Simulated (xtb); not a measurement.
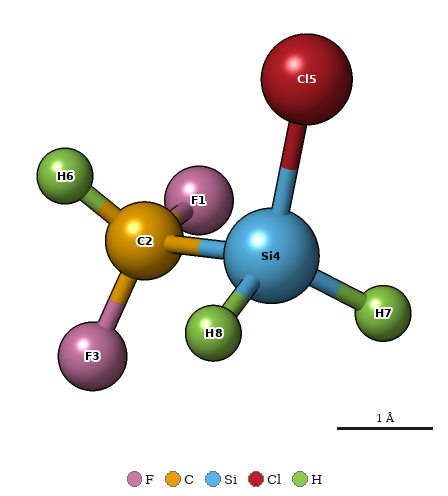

**Figure 1.** The structure as given in the input (ball-and-stick view, seen at a tilt; atoms are numbered from 1 in the order of the input). Bond lengths as drawn: Cl–Si 2.00 Å, C–F 1.36 Å, C–H 1.10 Å, C–Si 1.94 Å and H–Si 1.46 Å.

# Molecular dynamics, with input and output: CH3ClF2Si

CH3ClF2Si, SMILES FC(F)[SiH2]Cl, computed with GFN2-xTB (xtb 6.7.1).

The geometry was optimised with GFN2-xTB.

Input file (coord):
```
$coord
      0.026928597276     -1.094964008392      3.423881381642  f
      1.224126789010     -0.162648727547      1.343973219834  c
      3.104479872058     -1.835169731408      0.803946185200  f
     -1.113369940846      0.104615238259     -1.476367432125  si
     -3.202405479836      3.186834136569     -0.844707577708  cl
      2.148429631087      1.605416829176      1.929202503369  h
     -2.639682834445     -2.183861995924     -1.453936383026  h
      0.451474468434      0.379759362005     -3.726010794447  h
$end
```

File .CHRG:
```
0
```

File .UHF:
```
0
```

File xtb.inp:
```
$md
   temp=300
   time=0.2
   step=0.25
   dump=20
   hmass=1
   shake=0
   nvt=false
$end
```

Run as:
```bash
xtb -I xtb.inp --md --gfn 2 -P 1 -- coord > coord.out
```

The program's output:
```
* xtb version 6.7.1
   ID    Z sym.   atoms
    1    9 f      1, 3
    2    6 c      2
    3   14 si     4
    4   17 cl     5
    5    1 h      6-8

           -------------------------------------------------
          |                Calculation Setup                |
           -------------------------------------------------

          program call               : xtb -I xtb.inp --md --gfn 2 -P 1 -- coord
          coordinate file            : coord
          omp threads                :                     1

           -------------------------------------------------
          |                 G F N 2 - x T B                 |
           -------------------------------------------------

      * Hamiltonian:
        H0-scaling (s, p, d)           1.850000    2.230000    2.230000
        zeta-weighting                 0.500000
      * Dispersion:
        s8                             2.700000
        a1                             0.520000
        a2                             5.000000
        s9                             5.000000
      * Repulsion:
        kExp                           1.500000    1.000000
        rExp                           1.000000
      * Coulomb:
        alpha                          2.000000
        third order                    shell-resolved
        anisotropic                    true
        a3                             3.000000
        a5                             4.000000
        cn-shift                       1.200000
        cn-exp                         4.000000
        max-rad                        5.000000

          ...................................................
          :                      SETUP                      :
          :.................................................:
          :  # basis functions                  35          :
          :  # atomic orbitals                  33          :
          :  # shells                           15          :
          :  # electrons                        32          :
          :  max. iterations                   250          :
          :  Hamiltonian                  GFN2-xTB          :
          :  restarted?                      false          :
          :  GBSA solvation                  false          :
          :  PC potential                    false          :
          :  electronic temp.          300.0000000     K    :
          :  accuracy                    1.0000000          :
          :  -> integral cutoff          0.2500000E+02      :
          :  -> integral neglect         0.1000000E-07      :
          :  -> SCF convergence          0.1000000E-05 Eh   :
          :  -> wf. convergence          0.1000000E-03 e    :
          :  Broyden damping             0.4000000          :
          :  net charge                          0          :
          :  unpaired electrons                  0          :
          ...................................................

 iter      E             dE          RMSdq      gap      omega  full diag
   1    -19.4423209 -0.194423E+02  0.671E+00    5.95       0.0  T
   2    -19.5186050 -0.762841E-01  0.395E+00    5.05       1.0  T
   3    -19.5215526 -0.294754E-02  0.254E+00    5.56       1.0  T
   4    -19.5205813  0.971231E-03  0.895E-01    5.38       1.0  T
   5    -19.5224002 -0.181883E-02  0.651E-01    5.63       1.0  T
   6    -19.5230201 -0.619907E-03  0.169E-01    5.52       1.0  T
   7    -19.5230914 -0.713465E-04  0.106E-01    5.47       1.0  T
   8    -19.5231078 -0.163406E-04  0.258E-02    5.47       1.4  T
   9    -19.5231091 -0.137910E-05  0.185E-02    5.48       1.9  T
  10    -19.5231098 -0.652196E-06  0.108E-02    5.48       3.3  T
  11    -19.5231100 -0.193063E-06  0.694E-03    5.48       5.1  T
  12    -19.5231101 -0.159396E-06  0.114E-03    5.48      31.1  T
  13    -19.5231101 -0.241303E-08  0.698E-04    5.48      50.6  T
  14    -19.5231101 -0.151654E-08  0.303E-04    5.48     116.6  T

   *** convergence criteria satisfied after 14 iterations ***

         #    Occupation            Energy/Eh            Energy/eV
      -------------------------------------------------------------
         1        2.0000           -1.0820874             -29.4451
       ...           ...                  ...                  ...
        10        2.0000           -0.5011579             -13.6372
        11        2.0000           -0.4930298             -13.4160
        12        2.0000           -0.4878755             -13.2758
        13        2.0000           -0.4847442             -13.1906
        14        2.0000           -0.4679822             -12.7344
        15        2.0000           -0.4551415             -12.3850
        16        2.0000           -0.4281160             -11.6496 (HOMO)
        17                         -0.2268380              -6.1726 (LUMO)
        18                         -0.2216088              -6.0303
        19                         -0.1988703              -5.4115
        20                         -0.1023429              -2.7849
        21                         -0.0910531              -2.4777
       ...                                ...                  ...
        33                          0.7315936              19.9077
      -------------------------------------------------------------
                  HL-Gap            0.2012780 Eh            5.4771 eV
             Fermi-level           -0.3274770 Eh           -8.9111 eV

 SCC (total)                   0 d,  0 h,  0 min,  0.016 sec
 SCC setup                      ...        0 min,  0.000 sec (  0.842%)
 Dispersion                     ...        0 min,  0.000 sec (  0.431%)
 classical contributions        ...        0 min,  0.000 sec (  0.126%)
 integral evaluation            ...        0 min,  0.002 sec ( 13.585%)
 iterations                     ...        0 min,  0.009 sec ( 57.219%)
 molecular gradient             ...        0 min,  0.004 sec ( 26.508%)
 printout                       ...        0 min,  0.000 sec (  1.175%)

         :::::::::::::::::::::::::::::::::::::::::::::::::::::
         ::                     SUMMARY                     ::
         :::::::::::::::::::::::::::::::::::::::::::::::::::::
         :: total energy             -19.453740431554 Eh    ::
         :: gradient norm              0.000087382898 Eh/a0 ::
         :: HOMO-LUMO gap              5.477052567955 eV    ::
         ::.................................................::
         :: SCC energy               -19.523107593341 Eh    ::
         :: -> isotropic ES            0.044682541480 Eh    ::
         :: -> anisotropic ES         -0.001095216430 Eh    ::
         :: -> anisotropic XC         -0.010524392902 Eh    ::
         :: -> dispersion             -0.004668271915 Eh    ::
         :: repulsion energy           0.069367161787 Eh    ::
         :: add. restraining           0.000000000000 Eh    ::
         :: total charge               0.000000000000 e     ::
         :::::::::::::::::::::::::::::::::::::::::::::::::::::

           -------------------------------------------------
          |                Property Printout                |
           -------------------------------------------------

    * Orbital Energies and Occupations

         #    Occupation            Energy/Eh            Energy/eV
      -------------------------------------------------------------
         1        2.0000           -1.0820874             -29.4451
       ...           ...                  ...                  ...
         4        2.0000           -0.7532322             -20.4965
         5        2.0000           -0.6244715             -16.9927
         6        2.0000           -0.5802632             -15.7898
         7        2.0000           -0.5742234             -15.6254
         8        2.0000           -0.5470598             -14.8863
         9        2.0000           -0.5113030             -13.9133
        10        2.0000           -0.5011579             -13.6372
        11        2.0000           -0.4930298             -13.4160
        12        2.0000           -0.4878755             -13.2758
        13        2.0000           -0.4847442             -13.1906
        14        2.0000           -0.4679822             -12.7344
        15        2.0000           -0.4551415             -12.3850
        16        2.0000           -0.4281160             -11.6496 (HOMO)
        17                         -0.2268380              -6.1726 (LUMO)
        18                         -0.2216088              -6.0303
        19                         -0.1988703              -5.4115
        20                         -0.1023429              -2.7849
        21                         -0.0910531              -2.4777
        22                         -0.0383666              -1.0440
        23                         -0.0063248              -0.1721
        24                         -0.0062629              -0.1704
        25                          0.0055835               0.1519
        26                          0.0059937               0.1631
        27                          0.0854221               2.3245
       ...                                ...                  ...
        33                          0.7315936              19.9077
      -------------------------------------------------------------
                  HL-Gap            0.2012780 Eh            5.4771 eV
             Fermi-level           -0.3274770 Eh           -8.9111 eV

     #   Z          covCN         q      C6AA      α(0)
     1   9 f        0.792    -0.243    11.691     4.039
     2   6 c        3.356     0.184    21.566     7.301
     3   9 f        0.792    -0.247    11.732     4.046
     4  14 si       3.525     0.489    99.999    19.302
     5  17 cl       0.805    -0.172   104.422    15.632
     6   1 h        0.923     0.044     2.396     2.421
     7   1 h        0.920    -0.022     3.463     2.910
     8   1 h        0.920    -0.034     3.722     3.017

 Mol. C6AA /au·bohr⁶  :       1336.387955
 Mol. C8AA /au·bohr⁸  :      48219.103993
 Mol. α(0) /au        :         58.668995

Wiberg/Mayer (AO) data.
largest (>0.10) Wiberg bond orders for each atom

 ---------------------------------------------------------------------------
     #   Z sym  total        # sym  WBO       # sym  WBO       # sym  WBO
 ---------------------------------------------------------------------------
     1   9 f    1.033 --     2 c    0.957
     2   6 c    3.772 --     6 h    0.968     3 f    0.958     1 f    0.957
                             4 si   0.790
     3   9 f    1.027 --     2 c    0.958
     4  14 si   3.808 --     5 cl   1.211     7 h    0.891     8 h    0.889
                             2 c    0.790
     5  17 cl   1.322 --     4 si   1.211
     6   1 h    0.998 --     2 c    0.968
     7   1 h    1.000 --     4 si   0.891
     8   1 h    0.999 --     4 si   0.889
 ---------------------------------------------------------------------------

Topologies differ in total number of bonds
Writing topology from bond orders to xtbtopo.mol

molecular dipole:
                 x           y           z       tot (Debye)
 q only:       -0.407       0.299      -1.118
   full:       -0.266       0.411      -0.872       2.543
molecular quadrupole (traceless):
                xx          xy          yy          xz          yz          zz
 q only:       -0.744       4.641      -0.200       0.241       2.607       0.944
  q+dip:       -0.729       6.594       0.298       0.482       3.332       0.431
   full:       -0.503       5.758      -0.301       1.121       3.107       0.804

           -------------------------------------------------
          | TOTAL ENERGY              -19.453740431554 Eh   |
          | GRADIENT NORM               0.000087382898 Eh/α |
          | HOMO-LUMO GAP               5.477052567955 eV   |
           -------------------------------------------------
           -------------------------------------------------
          |               Molecular Dynamics                |
           -------------------------------------------------
 trajectories on xtb.trj or xtb.trj.<n>

 MD time /ps        :    0.20
 dt /fs             :    0.25
 SCC accuracy       :    2.00
 temperature /K     :  300.00
 max steps          :   800
 block length (av.) :  5000
 dumpstep(trj) /fs  :   20.00    80
 dumpstep(coords)/fs: 1000.00  4000
 H atoms mass (amu) :     1
 # deg. of freedom  :    24
 SHAKE off
         time (ps)    <Epot>      Ekin   <T>   T     Etot       error
      0    0.00      0.00000   0.0485    0.    0.   -19.40529    0.0000
    200    0.05    -19.33769   0.0129  543.  339.   -19.41384    0.0003
    400    0.10    -19.38593   0.0203  545.  534.   -19.41309   -0.0005
    600    0.15    -19.40160   0.0204  533.  538.   -19.41404    0.0004
 average properties
 Epot               :  -19.409620489762418
 Epot (accurate SCC):  -19.433777910444061
 Ekin               :   2.0197105477198732E-002
 Etot               :  -19.389423384285219
 T                  :   531.47895787030416
 normal exit of md()

------------------------------------------------------------------------
------------------------------------------------------------------------
 total:
 *  cpu-time:     0 d,  0 h,  0 min,  9.315 sec
 * ratio c/w:     0.998 speedup
 SCF:
 *  cpu-time:     0 d,  0 h,  0 min,  0.016 sec
 * ratio c/w:     0.976 speedup
 MD:
 *  cpu-time:     0 d,  0 h,  0 min,  9.281 sec
 * ratio c/w:     0.998 speedup
```

Standard error:
```
normal termination of xtb
```

Trajectory as extended XYZ (Å, eV, eV/Å), 10 frames, from step=0 to step=9:
```
8
Properties=species:S:1:pos:R:3 step=0 time_fs=0.0 energy=-529.36325
F     0.0143   -0.5794    1.8118
C     0.6478   -0.0861    0.7112
F     1.6428   -0.9711    0.4254
Si   -0.5892    0.0554   -0.7813
Cl   -1.6946    1.6864   -0.4470
H     1.1369    0.8496    1.0209
H    -1.3969   -1.1557   -0.7694
H     0.2389    0.2010   -1.9717
8
Properties=species:S:1:pos:R:3 step=1 time_fs=20.0 energy=-528.54685
F     0.0575   -0.5444    1.9154
C     0.6380   -0.0481    0.7449
F     1.5708   -1.0301    0.3623
Si   -0.5831    0.0398   -0.7956
Cl   -1.7005    1.6803   -0.4492
H     0.9456    0.9933    0.7934
H    -0.7709   -1.2559   -1.4837
H     0.4566    0.7653   -1.5777
8
Properties=species:S:1:pos:R:3 step=2 time_fs=40.0 energy=-528.92218
F     0.1125   -0.5026    1.9718
C     0.5791   -0.1717    0.7784
F     1.4805   -1.0352    0.3553
Si   -0.4680    0.1432   -0.8633
Cl   -1.7423    1.6315   -0.4423
H     1.2350    0.7622    1.0467
H    -1.3709   -1.0077   -0.9535
H     0.3943    0.3624   -2.0475
8
Properties=species:S:1:pos:R:3 step=3 time_fs=60.0 energy=-528.79803
F     0.0951   -0.5063    1.9321
C     0.6797   -0.0162    0.7381
F     1.4770   -1.1547    0.3912
Si   -0.4635    0.2031   -0.8603
Cl   -1.7839    1.6128   -0.4417
H     1.4463    0.5727    1.1629
H    -1.2004   -1.0605   -0.8033
H     0.5498    0.0540   -1.8615
8
Properties=species:S:1:pos:R:3 step=4 time_fs=80.0 energy=-528.86515
F     0.0241   -0.4185    1.7814
C     0.8240   -0.0728    0.7130
F     1.4931   -1.2359    0.4158
Si   -0.4401    0.1553   -0.7286
Cl   -1.8210    1.6355   -0.4548
H     1.4162    0.8222    0.9188
H    -0.9015   -1.1624   -1.2225
H     0.2495    1.0013   -1.7385
8
Properties=species:S:1:pos:R:3 step=5 time_fs=100.0 energy=-528.80934
F    -0.0157   -0.3216    1.7428
C     0.8349   -0.2443    0.7329
F     1.5768   -1.2962    0.4411
Si   -0.4423    0.2545   -0.7671
Cl   -1.8557    1.6079   -0.4323
H     1.4912    0.6673    0.9354
H    -1.0101   -1.0490   -0.9140
H     0.6098    0.5982   -1.7658
8
Properties=species:S:1:pos:R:3 step=6 time_fs=120.0 energy=-528.66211
F     0.0081   -0.3616    1.8147
C     0.7965   -0.0875    0.6510
F     1.5561   -1.3573    0.5299
Si   -0.3915    0.2955   -0.8855
Cl   -1.8712    1.5825   -0.3887
H     1.6324    0.5119    1.0551
H    -1.3124   -0.8574   -0.9477
H     0.2978    0.3502   -2.1399
8
Properties=species:S:1:pos:R:3 step=7 time_fs=140.0 energy=-528.94195
F     0.0752   -0.3637    1.7917
C     0.7392   -0.1099    0.6270
F     1.4087   -1.2359    0.5615
Si   -0.3893    0.2092   -0.9269
Cl   -1.8277    1.5784   -0.3474
H     1.5085    0.6229    0.8852
H    -0.6954   -1.1897   -1.3323
H     0.4139    1.1450   -1.7610
8
Properties=species:S:1:pos:R:3 step=8 time_fs=160.0 energy=-528.76968
F    -0.0196   -0.2353    1.8415
C     0.6839   -0.1280    0.7457
F     1.4283   -1.2349    0.4183
Si   -0.4131    0.2123   -0.9283
Cl   -1.7483    1.5056   -0.3210
H     1.2285    0.7956    0.7785
H    -0.7117   -0.8539   -1.8317
H     0.6546    0.8903   -1.7049
8
Properties=species:S:1:pos:R:3 step=9 time_fs=180.0 energy=-528.68762
F    -0.1165   -0.1996    1.8903
C     0.6481   -0.0853    0.6241
F     1.4241   -1.2383    0.3793
Si   -0.3333    0.2361   -0.9525
Cl   -1.7320    1.4642   -0.2835
H     1.3429    0.8043    0.8757
H    -1.2302   -0.9502   -1.0442
H     0.5922    0.6473   -1.9659
```

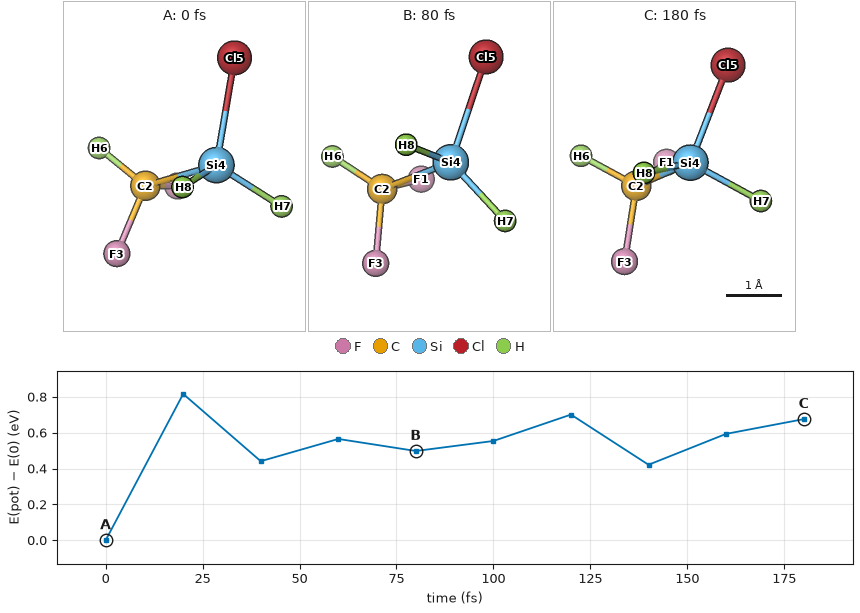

**Figure 2.** Frames of the molecular dynamics (ball-and-stick, seen at a tilt) above the curves, on which the letters mark them. The trajectory kept here has 10 frames over 180 fs. The potential energy ends 0.676 eV above its first value. After an unweighted best fit of the last frame on the first, the root-mean-square displacement is 0.31 Å.

Key numbers:

| quantity | value |
| --- | --- |
| outcome | finished |
| trajectory | 10 frames kept, 180 fs |
| electrons treated | 32 |
| potential energy (first step) | −19.453740 hartree |
| dispersion energy (first step) | −0.004668 hartree |
| basis functions (first step) | 35 |
| hardware | 1 thread of Intel Xeon @ 2.50GHz (Skylake/Cascade Lake), 189 GiB of memory available, shared host |
| wall time | 9.4 s |
| peak memory | 0.071 GiB |

Settings chosen away from the usual ones: method = gfn2-xtb; task = md; geo = {"prev": "A"}; x = {"md_temperature": 300, "md_time": 0.2, "time_step": 0.25, "md_dump": 20, "hydrogen_mass": 1, "shake": 0, "nvt": "false"}. So short a trajectory is not equilibrated.
